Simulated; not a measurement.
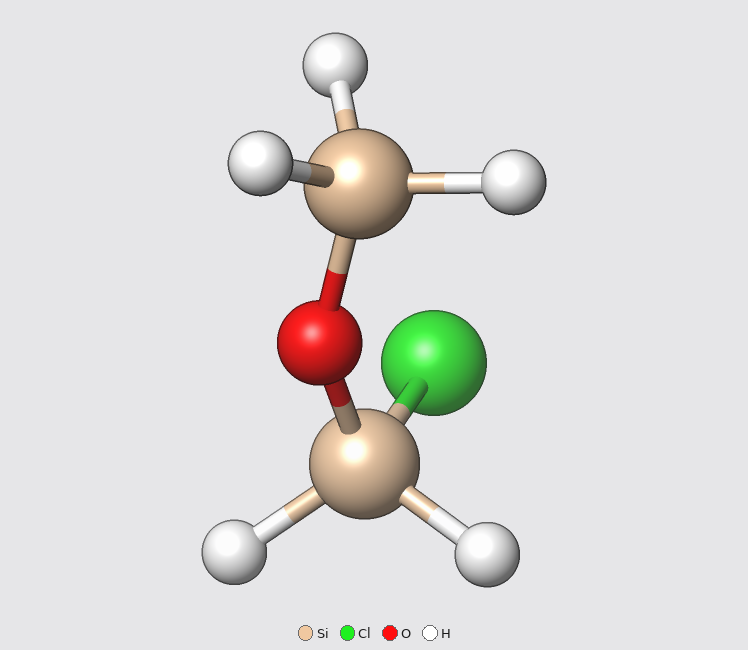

Identify the structure.

Formula ClH₅OSi₂. The point group is C1. Coordination: 2 Si tetrahedral; 1 O bent.

More results for the same structure follow; atom numbers are the same in all pictures, views and colours differ. The computed structure is the end point of a PBE0-D4/def2-TZVP optimisation.

## Geometry

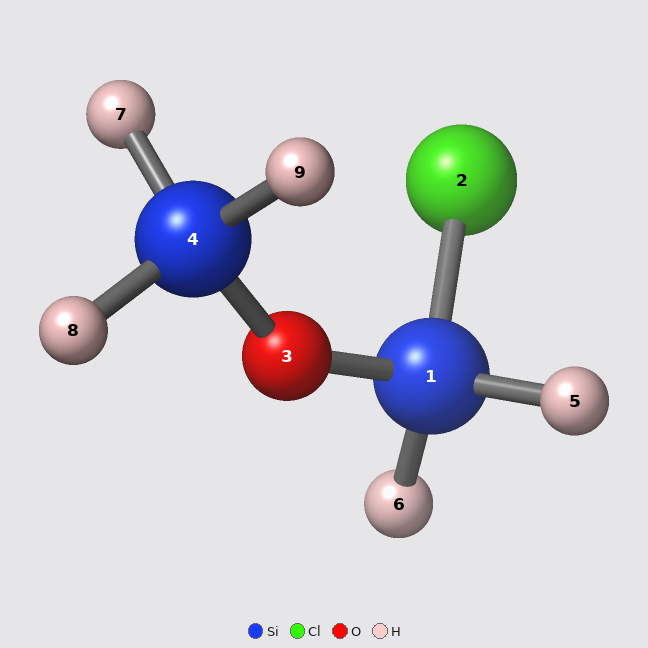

The atoms are numbered.

Estimate the angles Cl2–Si1–O3, Cl2–Si1–H5, Cl2–Si1–H6, O3–Si1–H5, O3–Si1–H6, Si1–O3–Si4, O3–Si4–H7, O3–Si4–H8, O3–Si4–H9.

```json
{"angle": "Cl2–Si1–O3", "degrees": "110.2"}
{"angle": "Cl2–Si1–H5", "degrees": "107.1"}
{"angle": "Cl2–Si1–H6", "degrees": "108.0"}
{"angle": "O3–Si1–H5", "degrees": "110.4"}
{"angle": "O3–Si1–H6", "degrees": "108.8"}
{"angle": "Si1–O3–Si4", "degrees": "146.2"}
{"angle": "O3–Si4–H7", "degrees": "109.9"}
{"angle": "O3–Si4–H8", "degrees": "107.5"}
{"angle": "O3–Si4–H9", "degrees": "109.9"}
```

## Electronic properties

Level of theory: RKS PBE0-D4/def2-TZVPP.

What does the calculation give?

- HOMO energy (Kohn–Sham orbital): −8.79 eV
- LUMO energy (Kohn–Sham orbital): −0.13 eV
- HOMO–LUMO gap: 8.66 eV
- dispersion correction: −17.7 kJ/mol

## Vibrations

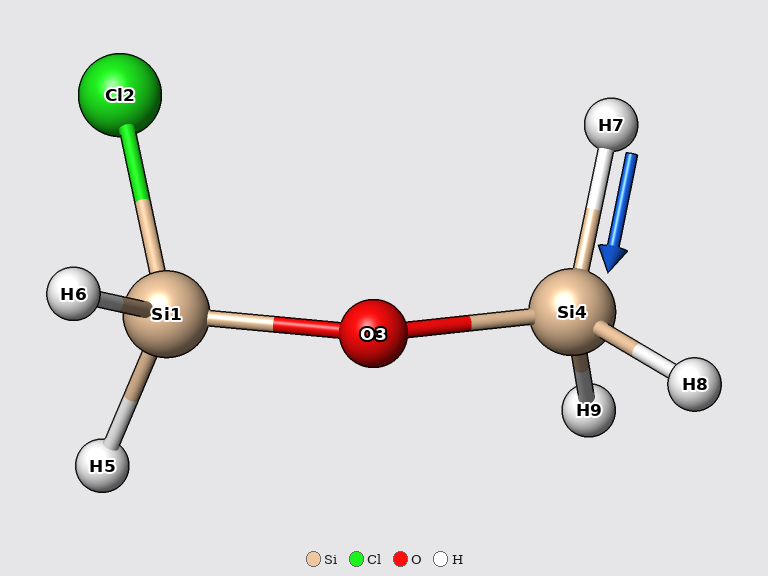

The arrows show one normal mode. Harmonic vibrations computed with RKS PBE0-D4/def2-TZVP at a stationary point of the same level.

Question: Describe the motion.

Answer: Mostly Si–H stretching.

Question: Estimate its harmonic wavenumber.

Answer: 2242 cm⁻¹; it is mode 18 of 21 counted from the lowest.

## Charges

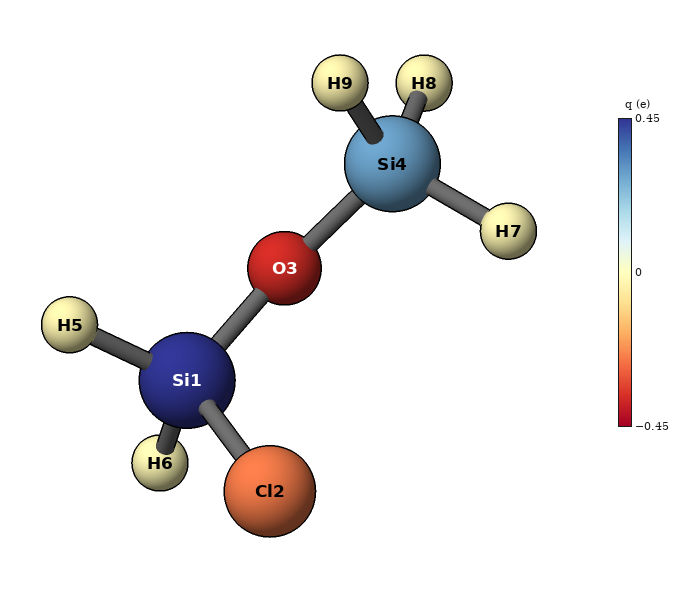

Atoms are coloured by their Mulliken charges. Method: RKS PBE0-D4/def2-TZVP.

Question: Which atom carries the highest charge (most positive or least negative)?

Answer: Si1 (0.45 e).

Question: And the lowest?

Answer: O3 (−0.36 e).

Give the Mulliken charges atom by atom.

| atom | value (e) |
| --- | --- |
| Si1 | 0.45 |
| Cl2 | −0.25 |
| O3 | −0.36 |
| Si4 | 0.28 |
| H5 | −0.02 |
| H6 | −0.02 |
| H7 | −0.02 |
| H8 | −0.02 |
| H9 | −0.03 |

Mulliken values depend strongly on the basis set and can even reverse the polarity of a bond.

Wall times with 9 atoms in the input: PBE0-D4/def2-TZVPP, 4.7 s; PBE0-D4/def2-TZVP relaxation, 2.1 min; PBE0-D4/def2-TZVP vibrational analysis, 2.8 min. They ran on 4 threads of Intel Xeon at 2.5 GHz. Launch command: `dft run in.yaml --threads 4 --pin off --events-out ev --progress --plain --max-ram 9574MiB`. This isn't a like-for-like benchmark. The hosts were shared, and the program was a development build.
